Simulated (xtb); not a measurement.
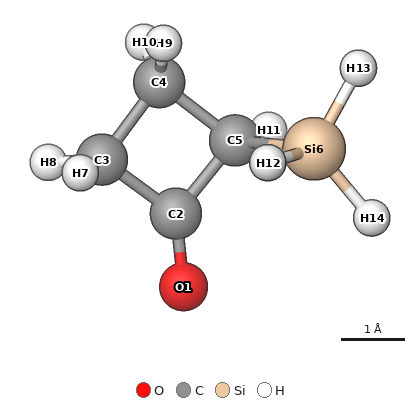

**Figure 1.** The structure as given in the input (ball-and-stick view, seen at a tilt; atoms are numbered from 1 in the order of the input). Bond lengths as drawn: C–C 1.50 to 1.54 Å, C–H 1.09 Å, C–O 1.20 Å, C–Si 1.91 Å and H–Si 1.46 Å.

# Geometry relaxation of C₄H₈OSi (part 1 of 5)

C₄H₈OSi, computed with GFN1-xTB (xtb 6.7.1).

The geometry comes from this level: GFN2-xTB.

## The input (struc.xyz)
```
14
C4H8OSi
O     -1.88868    -0.90487     1.23811
C     -0.91206    -0.28874     0.91377
C      0.37526     0.07817     1.62329
C      0.74287     0.95176     0.41196
C     -0.49846     0.42415    -0.33697
Si    -0.14729    -0.78883    -1.76903
H      1.02866    -0.77808     1.78428
H      0.24093     0.59395     2.57245
H      1.70147     0.72114    -0.04957
H      0.70311     2.01903     0.62210
H     -1.20942     1.17899    -0.67252
H      0.80470    -1.79613    -1.29662
H      0.46029    -0.00892    -2.84989
H     -1.40136    -1.40162    -2.19136
```

Command:
```bash
xtb struc.xyz --gfn 1 --ohess vtight --chrg 0 -P 1 > struc.out 2> xtb.err
```

## Output
```
* xtb version 6.7.1
   ID    Z sym.   atoms
    1    8 O      1
    2    6 C      2-5
    3   14 Si     6
    4    1 H      7-14

           -------------------------------------------------
          |                Calculation Setup                |
           -------------------------------------------------

          program call               : xtb struc.xyz --gfn 1 --ohess vtight --chrg 0 -P 1
          coordinate file            : struc.xyz
          omp threads                :                     1

           -------------------------------------------------
          |                 G F N 1 - x T B                 |
           -------------------------------------------------

      * Hamiltonian:
        H0-scaling (s, p, d)           1.850000    2.250000    2.000000
        zeta-weighting                 0.000000
      * Dispersion:
        s8                             2.400000
        a1                             0.630000
        a2                             5.000000
        s9                             0.000000
      * Repulsion:
        kExp                           1.500000
        rExp                           1.000000
      * Coulomb:
        alpha                          2.000000
        third order                    atomic
        anisotropic                    false
      * Halogen bond correction:
        rad-scale                      1.300000
        damping                        0.440000

          ...................................................
          :                      SETUP                      :
          :.................................................:
          :  # basis functions                  46          :
          :  # atomic orbitals                  45          :
          :  # shells                           29          :
          :  # electrons                        34          :
          :  # halogen bonds                     0          :
          :  max. iterations                   250          :
          :  Hamiltonian                  GFN1-xTB          :
          :  restarted?                      false          :
          :  GBSA solvation                  false          :
          :  PC potential                    false          :
          :  electronic temp.          300.0000000     K    :
          :  accuracy                    1.0000000          :
          :  -> integral cutoff          0.2500000E+02      :
          :  -> integral neglect         0.1000000E-07      :
          :  -> SCF convergence          0.1000000E-05 Eh   :
          :  -> wf. convergence          0.2000000E-04 e    :
          :  Broyden damping             0.4000000          :
          :  net charge                          0          :
          :  unpaired electrons                  0          :
          ...................................................

 iter      E             dE          RMSdq      gap      omega  full diag
   1    -19.4183036 -0.194183E+02  0.796E+00    4.75       0.0  T
   2    -19.5056202 -0.873167E-01  0.474E+00    4.02       1.0  T
   3    -19.5016163  0.400395E-02  0.159E+00    4.37       1.0  T
   4    -19.5134834 -0.118671E-01  0.197E-01    4.16       1.0  T
   5    -19.5137200 -0.236549E-03  0.273E-02    4.18       1.0  T
   6    -19.5137285 -0.854035E-05  0.885E-03    4.17       3.0  T
   7    -19.5137293 -0.837382E-06  0.190E-03    4.18      14.0  T
   8    -19.5137294 -0.196515E-07  0.702E-04    4.18      38.1  T
   9    -19.5137294 -0.133757E-08  0.262E-04    4.18     102.1  T
  10    -19.5137294 -0.504627E-09  0.204E-05    4.18    1309.8  T
  11    -19.5137294  0.460432E-11  0.248E-05    4.18    1079.4  T

   *** convergence criteria satisfied after 11 iterations ***

         #    Occupation            Energy/Eh            Energy/eV
      -------------------------------------------------------------
         1        2.0000           -0.7874647             -21.4280
       ...           ...                  ...                  ...
        11        2.0000           -0.5149405             -14.0122
        12        2.0000           -0.5013468             -13.6423
        13        2.0000           -0.4959457             -13.4954
        14        2.0000           -0.4857199             -13.2171
        15        2.0000           -0.4823465             -13.1253
        16        2.0000           -0.4640384             -12.6271
        17        2.0000           -0.4267703             -11.6130 (HOMO)
        18                         -0.2733194              -7.4374 (LUMO)
        19                         -0.2134249              -5.8076
        20                         -0.1969221              -5.3585
        21                         -0.1885171              -5.1298
        22                         -0.1380997              -3.7579
       ...                                ...                  ...
        45                          1.3843828              37.6710
      -------------------------------------------------------------
                  HL-Gap            0.1534509 Eh            4.1756 eV
             Fermi-level           -0.3500448 Eh           -9.5252 eV

 SCC (total)                   0 d,  0 h,  0 min,  0.037 sec
 SCC setup                      ...        0 min,  0.000 sec (  0.611%)
 Dispersion                     ...        0 min,  0.000 sec (  0.382%)
 classical contributions        ...        0 min,  0.000 sec (  0.175%)
 integral evaluation            ...        0 min,  0.009 sec ( 25.043%)
 iterations                     ...        0 min,  0.011 sec ( 29.538%)
 molecular gradient             ...        0 min,  0.016 sec ( 42.862%)
 printout                       ...        0 min,  0.000 sec (  1.227%)

         :::::::::::::::::::::::::::::::::::::::::::::::::::::
         ::                     SUMMARY                     ::
         :::::::::::::::::::::::::::::::::::::::::::::::::::::
         :: total energy             -19.303048078392 Eh    ::
         :: gradient norm              0.023275114816 Eh/a0 ::
         :: HOMO-LUMO gap              4.175610766184 eV    ::
         ::.................................................::
         :: SCC energy               -19.513729369344 Eh    ::
         :: -> electrostatic           0.052534767649 Eh    ::
         :: repulsion energy           0.216149396766 Eh    ::
         :: dispersion energy         -0.005468105815 Eh    ::
         :: halogen bond corr.         0.000000000000 Eh    ::
         :: add. restraining           0.000000000000 Eh    ::
         :: total charge              -0.000000000000 e     ::
         :::::::::::::::::::::::::::::::::::::::::::::::::::::

      -----------------------------------------------------------
     |                   =====================                   |
     |                        A N C O P T                        |
     |                   =====================                   |
     |               Approximate Normal Coordinate               |
     |                Rational Function Optimizer                |
      -----------------------------------------------------------
      -----------------------------------------------------------
     |                   =====================                   |
     |                        A N C O P T                        |
     |                   =====================                   |
     |               Approximate Normal Coordinate               |
     |                Rational Function Optimizer                |
      -----------------------------------------------------------

          ...................................................
          :                      SETUP                      :
          :.................................................:
          :   optimization level         verytight          :
          :   max. optcycles                   280          :
          :   ANC micro-cycles                  20          :
          :   degrees of freedom                36          :
          :.................................................:
          :   RF solver                   davidson          :
          :   write xtbopt.log                true          :
          :   linear?                        false          :
          :   energy convergence         0.1000000E-06 Eh   :
          :   grad. convergence          0.2000000E-03 Eh/α :
          :   maxmium RF displ.          1.0000000          :
          :   Hlow (freq-cutoff)         0.1000000E-01      :
          :   Hmax (freq-cutoff)         5.0000000          :
          :   S6 in model hess.         20.0000000          :
          ...................................................

generating ANC from exact Hessian ...
Using Lindh-Hessian (1995)
 Shifting diagonal of input Hessian by    8.4207301542198829E-003
 Lowest  eigenvalues of input Hessian
    0.000000    0.000000    0.000000    0.000000    0.000000    0.000000
    0.010000    0.012441    0.012860    0.019752    0.022257    0.023166
    0.031394    0.038098    0.041900    0.052501    0.053166    0.060034
 Highest eigenvalues
    1.025195    1.084385    1.201697    1.339915    1.403897    2.305703

........................................................................
.............................. CYCLE    1 ..............................
........................................................................

 iter      E             dE          RMSdq      gap      omega  full diag
   1    -19.5137294 -0.195137E+02  0.155E-06    4.18       0.0  T
   2    -19.5137294 -0.497380E-13  0.514E-07    4.18   51990.3  T
   3    -19.5137294  0.319744E-13  0.193E-07    4.18  100000.0  T
     SCC iter.                  ...        0 min,  0.003 sec
     gradient                   ...        0 min,  0.028 sec
 * total energy  :   -19.3030481 Eh     change       -0.5449863E-11 Eh
   gradient norm :     0.0232750 Eh/α   predicted     0.0000000E+00 (-100.00%)
   displ. norm   :     0.1438914 α      lambda       -0.1271731E-02
   maximum displ.:     0.1054274 α      in ANC's #5, #6, #7, ...

........................................................................
.............................. CYCLE    2 ..............................
........................................................................

 iter      E             dE          RMSdq      gap      omega  full diag
   1    -19.5125141 -0.195125E+02  0.440E-02    4.20       0.0  T
   2    -19.5125318 -0.176736E-04  0.221E-02    4.19       1.2  T
   3    -19.5125322 -0.343304E-06  0.863E-03    4.19       3.1  T
   4    -19.5125322 -0.100096E-07  0.165E-03    4.19      16.2  T
   5    -19.5125322 -0.555429E-08  0.433E-04    4.19      61.7  T
   6    -19.5125322 -0.910916E-10  0.907E-05    4.19     294.7  T
   7    -19.5125322 -0.245848E-10  0.204E-05    4.19    1309.7  T
     SCC iter.                  ...        0 min,  0.005 sec
     gradient                   ...        0 min,  0.018 sec
 * total energy  :   -19.3038715 Eh     change       -0.8234412E-03 Eh
   gradient norm :     0.0116811 Eh/α   predicted    -0.6490302E-03 ( -21.18%)
   displ. norm   :     0.0809657 α      lambda       -0.3771599E-03
   maximum displ.:     0.0458236 α      in ANC's #5, #2, #14, ...

........................................................................
.............................. CYCLE    3 ..............................
........................................................................

 iter      E             dE          RMSdq      gap      omega  full diag
   1    -19.5118407 -0.195118E+02  0.288E-02    4.20       0.0  T
   2    -19.5118504 -0.965332E-05  0.154E-02    4.19       1.7  T
   3    -19.5118505 -0.150054E-06  0.723E-03    4.19       3.7  T
   4    -19.5118506 -0.145713E-07  0.183E-03    4.19      14.6  T
   5    -19.5118506 -0.179201E-07  0.626E-04    4.19      42.7  T
   6    -19.5118506 -0.406718E-09  0.138E-04    4.19     193.7  T
   7    -19.5118506 -0.195222E-10  0.174E-05    4.19    1538.1  T
     SCC iter.                  ...        0 min,  0.008 sec
     gradient                   ...        0 min,  0.020 sec
 * total energy  :   -19.3040981 Eh     change       -0.2265623E-03 Eh
   gradient norm :     0.0046184 Eh/α   predicted    -0.1898173E-03 ( -16.22%)
   displ. norm   :     0.0535595 α      lambda       -0.7717188E-04
   maximum displ.:     0.0393809 α      in ANC's #2, #5, #14, ...

........................................................................
.............................. CYCLE    4 ..............................
........................................................................

 iter      E             dE          RMSdq      gap      omega  full diag
   1    -19.5120365 -0.195120E+02  0.972E-03    4.19       0.0  T
   2    -19.5120380 -0.150227E-05  0.456E-03    4.19       5.9  T
   3    -19.5120380 -0.251287E-07  0.235E-03    4.19      11.4  T
   4    -19.5120380 -0.190952E-08  0.533E-04    4.19      50.1  T
   5    -19.5120380 -0.172581E-08  0.159E-04    4.19     167.8  T
   6    -19.5120380 -0.123968E-09  0.669E-05    4.19     399.2  T
     SCC iter.                  ...        0 min,  0.004 sec
     gradient                   ...        0 min,  0.017 sec
 * total energy  :   -19.3041545 Eh     change       -0.5643599E-04 Eh
   gradient norm :     0.0025524 Eh/α   predicted    -0.3869645E-04 ( -31.43%)
   displ. norm   :     0.0746435 α      lambda       -0.5827046E-04
   maximum displ.:     0.0640893 α      in ANC's #2, #1, #14, ...

........................................................................
.............................. CYCLE    5 ..............................
........................................................................
```

The xtb run behind this (14 atoms in its input) needed 3 s (wall time) on one thread of AMD EPYC 7571. The host was shared with other jobs, which can slow a run.
